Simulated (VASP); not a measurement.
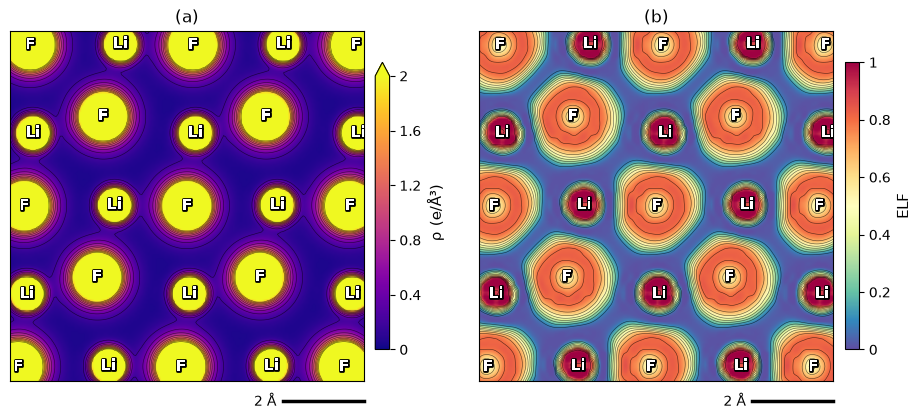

Figure. LiF. (a) valence charge density (pseudo); (b) electron localisation function on the (11̄0) plane of the conventional cell.

Space group P1; a generated structure, not necessarily the stable one; not relaxed (largest force 1.5 eV/Å); computed pressure about 11 GPa in this cell.

Level of theory: VASP Kohn-Sham DFT of a periodic cell, PBE, VASP PAW PBE potentials, recommended in VASP.

In a PAW calculation such maps are meaningful between the atoms, not at the nuclei.

Question: What do the fields say about this system?

Answer:
- The section cuts through Li and F sites.
- Li–F (1.79 Å): ρ at the midpoint is about 0.48 e/Å³; the ELF peaks at about 0.85 in the valence shell of F, 0.6 Å from its nucleus, and falls to about 0 next to Li; a closed-shell, largely ionic contact.
- Li–F (1.84 Å): ρ at the midpoint is about 0.41 e/Å³; the ELF peaks at about 0.80 in the valence shell of F, 0.6 Å from its nucleus, and falls to about 0 next to Li: a closed-shell, largely ionic contact.
- Between the atoms the lowest density in this plane is 0.05 e/Å³.

Question: Metal or insulator at this level of theory?

Answer: It is gapped, with a Kohn–Sham gap of 9.0 eV on the k-point mesh, an upper bound to the gap of this method.

Cost: the PBE single point behind this (4 atoms in its input) needed 8.5 s of wall time on one MPI rank of Intel Xeon 6975P-C (Granite Rapids). Command: `mpirun -np 1 vasp_std > vasp.out`. The host was shared with other jobs, which can slow a run.
